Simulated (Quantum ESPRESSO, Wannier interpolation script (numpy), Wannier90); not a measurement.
# Spin Hall response of honeycomb As sheet capped with H on both sides, part 3 of 3

Aim: the intrinsic spin Hall conductivity of honeycomb As sheet capped with H on both sides and its change with filling.

Quantum ESPRESSO and Wannier90; PBE, plane waves, spinors with spin–orbit coupling; Wannier interpolation.

So far. Step 3 (Relaxation): Over 7 geometries the lattice constant goes from 4.511 to 4.574 Å and the thickness between the outer atoms from 3.05 to 3.06 Å; the total force ends at 7.0e-4 eV/Å. Step 4 (The state with spin–orbit coupling): The run, held to time reversal, converged; its Fermi energy lies at -1.22 eV on this program's zero.

**11. Spin Hall conductivity by postw90**

Level of this step: PBE plane-wave DFT on spinors with spin-orbit coupling, PseudoDojo norm-conserving fully relativistic potentials; Wannier interpolation, rigid bands, intrinsic parts (Wannier90).

postw90 gives one component by its own formula, as a check of size and sign.

Input file w.win:

```
(the same file with)
berry = true
berry_task = shc
shc_method = qiao
berry_kmesh = 40 40 1
shc_alpha = 1
shc_beta = 2
shc_gamma = 3
kubo_adpt_smr = false
kubo_smr_fixed_en_width = 0.1
fermi_energy_min = -2.2550
fermi_energy_max = -0.2550
fermi_energy_step = 0.1
```

Launch:

```console
OMP_NUM_THREADS=1 mpirun -n 4 postw90.x w > shc.out
```

Output:

```text
[excerpt: banners, tables of k-points and intermediate centres left out]
                                    SYSTEM
                                    ------
                              Lattice Vectors (Ang)
                    a_1     4.573597   0.000000   0.000000
                    a_2    -2.286798   3.960851   0.000000
                    a_3     0.000000   0.000000  16.150000
                   Unit Cell Volume:     292.56263  (Ang^3)
                        Reciprocal-Space Vectors (Ang^-1)
                    b_1     1.373795   0.793161  -0.000000
                    b_2     0.000000   1.586322   0.000000
                    b_3     0.000000  -0.000000   0.389052
 *----------------------------------------------------------------------------*
 |   Site       Fractional Coordinate          Cartesian Coordinate (Ang)     |
 +----------------------------------------------------------------------------+
 | as   1   0.33333   0.66667   0.49981   |   -0.00000   2.64057   8.07188    |
 | as   2   0.66667   0.33333   0.50019   |    2.28680   1.32028   8.07812    |
 | h    1   0.33333   0.66667   0.59466   |   -0.00000   2.64057   9.60370    |
 | h    2   0.66667   0.33333   0.40534   |    2.28680   1.32028   6.54630    |
 *----------------------------------------------------------------------------*
 *-------------------------------- POSTW90 -----------------------------------*
 |  Number of Wannier Functions               :                20             |
 |  Number of electrons per state             :                 1             |
 |  Scissor shift applied to conduction bands :             0.000             |
 |  Number of valence bands                   :       not defined             |
 |  Fermi energy     :      21 steps from   -2.255 to   -0.255 eV             |
[... cut ...]
 | Completeness relation is fully satisfied [Eq. (B1), PRB 56, 12847 (1997)]  |
 +----------------------------------------------------------------------------+
 |                  b_k Vectors (Ang^-1) and Weights (Ang^2)                  |
 |                  ----------------------------------------                  |
 |            No.         b_k(x)      b_k(y)      b_k(z)        w_b           |
 |            ---        --------------------------------     --------        |
 +----------------------------------------------------------------------------+
 |                           b_k Directions (Ang^-1)                          |
 |                           -----------------------                          |
 |            No.           x           y           z                         |
 |            ---        --------------------------------                     |
 +----------------------------------------------------------------------------+
 Reading restart information from file w.chk :
 written on   at 00:01:32 ... done
 Reading overlaps from w.mmn in get_AA_R
 Computed and read Wannier centres different. This can happen for guiding_centres=T
 Reading spin matrices from w.spn in get_SS_R : Created
 Reading spin matrices from w.spn in get_SHC_R : Created
 Reading overlaps from w.mmn in get_SHC_R
 Properties calculated in module  b e r r y
   * Spin Hall Conductivity
     Qiao's SHC (Phys.Rev.B 98.214402)
     Fermi energy scan
 Calculation started
 Interpolation grid: 40 40 1
 Using fixed smearing
       fixed smearing width    0.100 eV
 Output data files related to Spin Hall conductivity:
   * w-shc-fermiscan.dat
 All done: postw90 exiting
```

T = 0 K, mesh [40, 40, 1]. Table of spin Hall conductivity, z:xy by shift of the Fermi energy, zero at the Fermi energy typed for the model:

| shift of the Fermi energy (eV) | spin Hall conductivity, z:xy ((hbar/e) e²/h) |
| --- | --- |
| -1.000 | 0.089 |
| -0.900 | 0.093 |
| -0.800 | 0.101 |
| -0.700 | 0.108 |
| -0.600 | 0.116 |
| -0.500 | 0.125 |
| -0.400 | 0.135 |
| -0.300 | 0.159 |
| -0.200 | 0.173 |
| -0.100 | 0.196 |
| 0.000 | 0.244 |
| 0.100 | 0.339 |
| 0.200 | 0.421 |
| 0.300 | 0.862 |
| 0.400 | 0.862 |
| 0.500 | 0.862 |
| 0.600 | 0.421 |
| 0.700 | 0.339 |
| 0.800 | 0.614 |
| 0.900 | 0.949 |
| 1.000 | 0.835 |

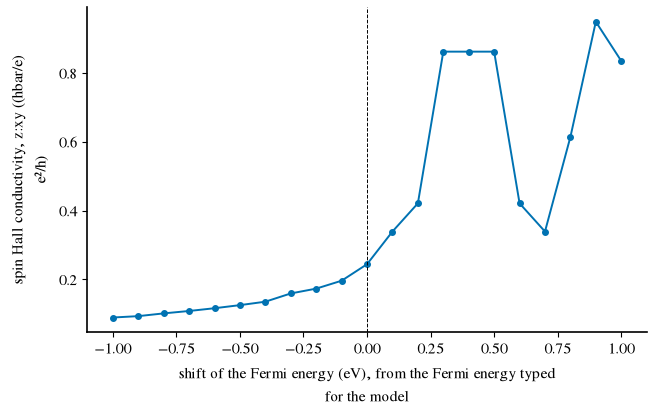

Spin Hall conductivity, z:xy against shift of the Fermi energy.

The scan is centred on the Fermi energy typed for the model. At zero temperature and on this coarse mesh it is a rough check.

**12. Outcome**

* Hall conductivities: none obtained

In words: No Hall value is taken from this chain: the model missed its limits, as told above.

[Logs and program files are shortened in this print: banners, set-up blocks, solver, clock and traceback lines can be left out without a mark of their own.]

[Logs are printed without paths, hosts, clocks, repeated set-up lines and the standing remarks that a program may print on its own settings, such as how far it seeks lower states.]

[Hosts, paths, dates, database ids (printed as entryN), source tags and the programs' standing remarks are cut or masked in the printed files.]

[Where a cell is said to come from a database of computed structures, the database is the Materials Project.]

[Lattice constants of own cells that a recipe calls measured were typed without a cited source.]

[This study's Quantum ESPRESSO runs used version 7.5.]
